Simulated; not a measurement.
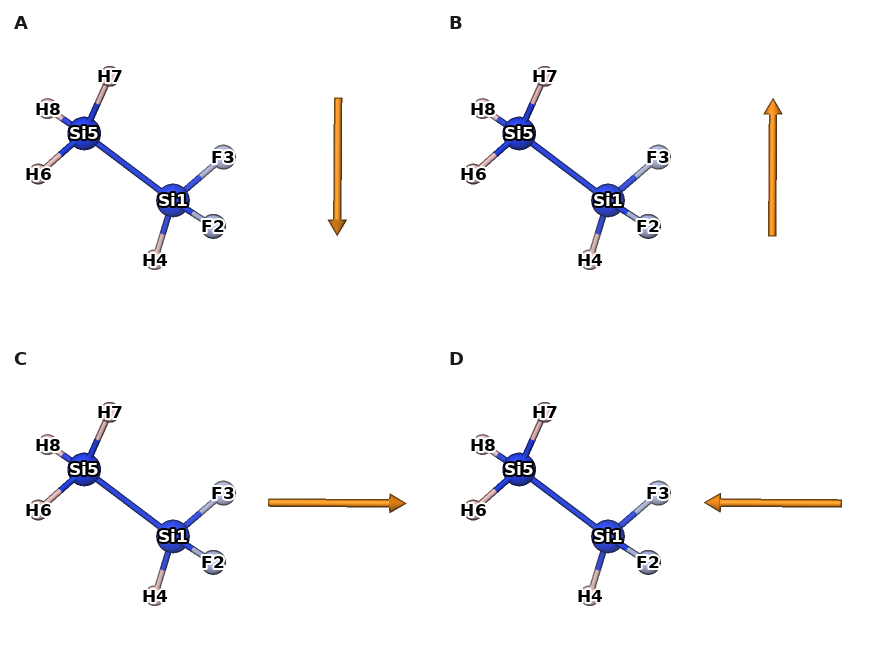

The same molecule four times, each with an arrow. The computed structure is the end point of a PBE0-D4/def2-TZVP optimisation. Level of theory: RKS PBE0-D4/def2-TZVP.

**Which arrow points along the dipole moment, from the negative to the positive end?**

D. The dipole moment is 1.67 D; it points from the side of F2, F3 to the side of H6, H8 (the outermost atoms at the two ends).

Cost: the PBE0-D4/def2-TZVP relaxation behind this (8 atoms in its input) took 7.5 s (wall time) on 4 threads of Arm Neoverse V2. The host was shared with other jobs. The program was a development build.
